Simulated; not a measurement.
# Calculations on TiH$_{3}$O$_{2}$Cl$_{2}$F

Part 1: Relaxation

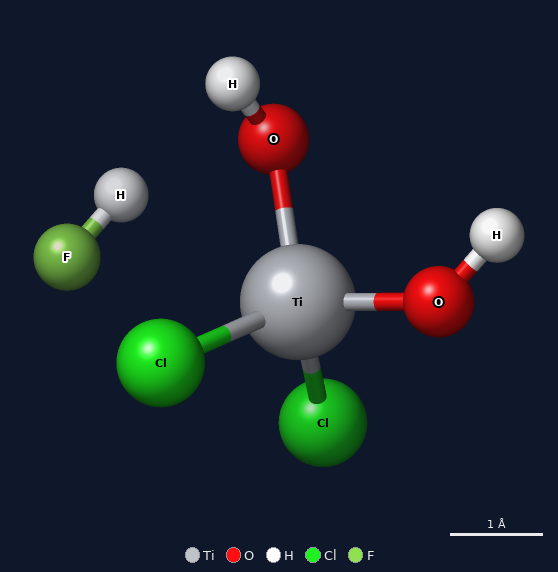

Starting structure of TiH3O2Cl2F. The picture is a ball-and-stick view, seen at a tilt.

The run was meant to prepare an end point of a later path (reaction) calculation, from a guessed geometry; whether the relaxed structure still is that end point isn't judged here.

The calculation used RKS PBE-D4/def2-SVP.

The input:
```yaml
crystal:
  periodic: [false, false, false]
  atoms:
    - { symbol: Ti, position_ang: [-0.123121, -0.121506, -0.027492] }
    - { symbol: O, position_ang: [-0.124846, -0.211867, 1.845933] }
    - { symbol: H, position_ang: [-0.8878, 0.159045, 2.331071] }
    - { symbol: Cl, position_ang: [1.919277, -0.263809, -0.838528] }
    - { symbol: Cl, position_ang: [-1.319018, 1.565594, -0.777466] }
    - { symbol: O, position_ang: [-0.97276, -1.581062, -0.557314] }
    - { symbol: H, position_ang: [-1.295701, -2.330266, -0.025634] }
    - { symbol: F, position_ang: [1.285484, 2.17226, 1.35735] }
    - { symbol: H, position_ang: [1.313584, 1.453911, 1.951581] }
basis:
  gaussian: { orbitals: def2-SVP }
hamiltonian:
  xc: pbe
  dispersion: d4
relax:
  f_tol: 0.03
  max_steps: 50
```

Launched with:
```bash
dft run input.yaml --threads 4 --pin off --max-ram 5120MiB --backend cpu --events-out ev --progress --plain --runs-dir out
```

What does the optimiser find from here?

Answer. The atom that moves furthest after the best rigid fit is H7 (0.76 Å). By element the largest moves are H 0.76 Å, O 0.59 Å, F 0.40 Å, Cl 0.29 Å, Ti 0.28 Å. Among the contacts that change: Ti1–F8 3.027 → 2.434 Å, Ti1–H9 2.909 → 2.402 Å, F8–H9 0.933 → 0.967 Å, Ti1–O2 1.876 → 1.846 Å. New bonds form, among them: Ti1–F8 (3.03 → 2.43 Å). Among the angles between lasting bonds that change: O2–Ti1–Cl4 111.4° → 117.9°, Ti1–O6–H7 129.1° → 135.2°, Ti1–O2–H3 118.6° → 124.4°. Among other motions, groups turn about Ti1–O6 by about 165°, Ti1–O2 by about 90°. After 26 accepted moves (30 points after the start) the energy has fallen by 32.2 kJ/mol. Largest force component: 1.3 eV/Å at the start, 0.015 eV/Å at the end. The line search rejected the trial steps at points 12, 14, 21, 26 of the run, counted from 0. The forces were under the threshold at step 15 (counted from 0), but the run went on from there.

The structure at the end:

```xyz
9

Ti   -0.0525    0.0351    0.1905
O    -0.0748    0.2102    2.0284
H    -0.5294   -0.4015    2.6346
Cl    1.8541   -0.5407   -0.7697
Cl   -1.2013    1.5179   -0.9797
O    -1.0097   -1.4346    0.0119
H    -1.2274   -2.0315   -0.7260
F     1.1907    1.9505    1.0336
H     0.8454    1.5370    1.8361
```

The end point in the same view:

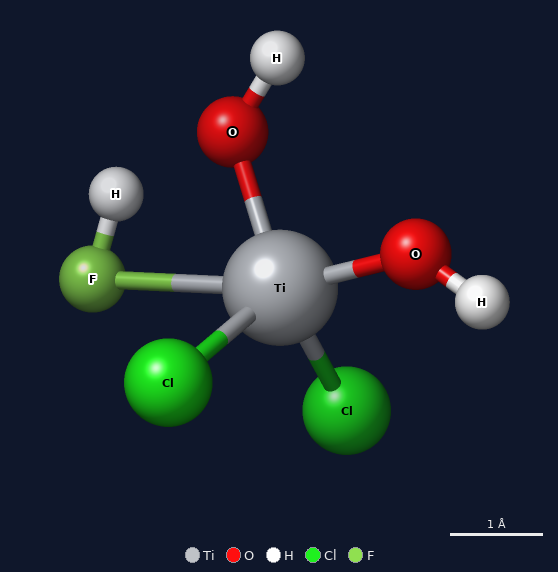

Limits of the set-up: the start holds two separate molecules, 2.2 Å apart at their closest, whose relative position is a soft coordinate.

Part 2: Relaxation

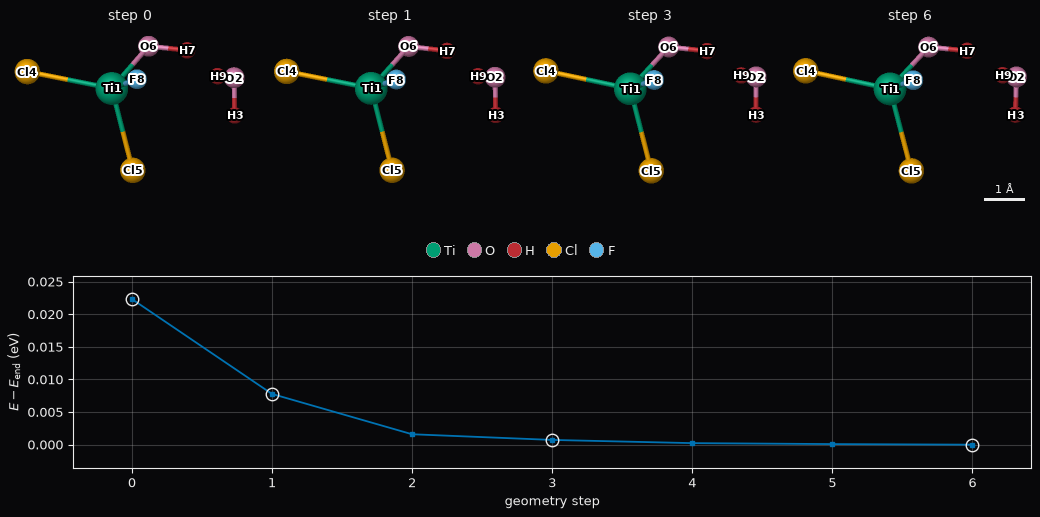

Frames of a relaxation of TiH3O2Cl2F, marked on the history of the run. Style: ball-and-stick. Shown face on.

The run was meant to prepare an end point of a later path (reaction) calculation, from a guessed geometry; whether the relaxed structure still is that end point isn't judged here.

Computed with an electronic-structure code, RKS PBE-D4/def2-SVP. Set-up: no spin polarisation; force threshold 0.03 eV/Å; at most 50 steps.

What happens along the run?

Answer. The atom that moves furthest after the best rigid fit is H9 (0.13 Å). By element the largest moves are H 0.13 Å, F 0.10 Å, O 0.07 Å, Cl 0.06 Å, Ti 0.05 Å. Among the contacts that change: Ti1–H9 2.920 → 3.083 Å, Ti1–O2 3.122 → 3.229 Å, Ti1–F8 1.805 → 1.767 Å, O2–H9 0.993 → 0.980 Å. Bond angles that change, for instance: Ti1–O6–H7 106.9° → 109.3°. The energy falls by 0.022 eV in 6 geometry steps. Largest force component: 0.58 eV/Å at the start, 0.02 eV/Å at the end. Cost: 17 s on 4 threads of Intel(R) Xeon(R) Platinum 8259CL CPU @ 2.50GHz (Skylake/Cascade Lake) (shared host), peak memory 0.23 GiB. From step 0 to 1: H3 moves most (0.03 Å), energy −0.015 eV. From step 1 to 3: H9 moves most (0.08 Å), energy −0.007 eV. From step 3 to 6: H9 moves most (0.04 Å), energy −0.001 eV.

Part 3: Path

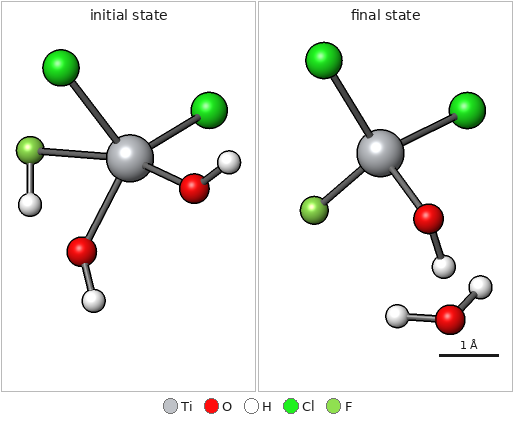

The two relaxed end points of a path for TiH3O2Cl2F. Style: ball-and-stick. Shown from a free direction.

Method: RKS PBE-D4/def2-SVP.

Run with 5 movable images; climbing image; force threshold 0.05 eV/Å; iteration limit 60.

Start:
```xyz
9

Ti   -0.0412    0.0308    0.1904
O    -0.1169    0.2269    2.0248
H    -0.5936   -0.3748    2.6240
Cl    1.8889   -0.5687   -0.7061
Cl   -1.1442    1.5080   -1.0299
O    -1.0031   -1.4343   -0.0002
H    -1.2030   -2.0380   -0.7376
F     1.1900    1.9472    1.0489
H     0.8180    1.5452    1.8453
```

End:
```xyz
9

Ti    0.5458    0.1631   -0.5216
O    -0.8182   -0.0836    2.3951
H    -1.4394    0.5710    2.0161
Cl    1.7261   -0.2688   -2.3251
Cl   -1.1878    1.5033   -0.8747
O    -0.0817   -1.3038    0.1872
H    -0.4440   -1.0995    1.1170
F     1.4849    0.9306    0.7630
H     0.0094    0.4300    2.5025
```

Predict the minimum-energy path and its barrier.

Answer. The highest point, image 2, lies 0.14 eV above the start and 0.82 eV above the end; the end is at −0.68 eV relative to the start. Breaking: F8–H9 (0.97 → 1.12 at the top → 2.34 Å), Ti1–O2 (1.85 → 1.98 at the top → 3.23 Å). Forming: O2–H9 (1.63 → 1.25 at the top → 0.98 Å). The band converged in 19 iterations. The largest component of the band force went from 43 to 0.035 eV/Å. The climbing image converged on the top of the path. Its vibrational analysis gives one imaginary mode (437i cm⁻¹), as a transition state must have.

Energies of the converged images:

| image | path (Å) | E (eV) |
| --- | --- | --- |
| 0 | 0.00 | 0.000 |
| 1 | 0.75 | 0.018 |
| 2 | 1.49 | 0.141 |
| 3 | 2.72 | -0.344 |
| 4 | 3.94 | -0.622 |
| 5 | 5.17 | -0.639 |
| 6 | 6.39 | -0.683 |

The geometry at the top of the path:

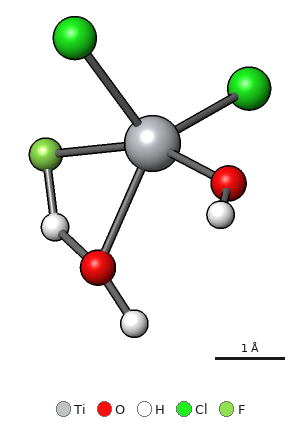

The run took 3 min on 4 threads of Intel(R) Xeon(R) Platinum 8259CL CPU @ 2.50GHz (Skylake/Cascade Lake), on a shared host, peak memory 0.25 GiB.
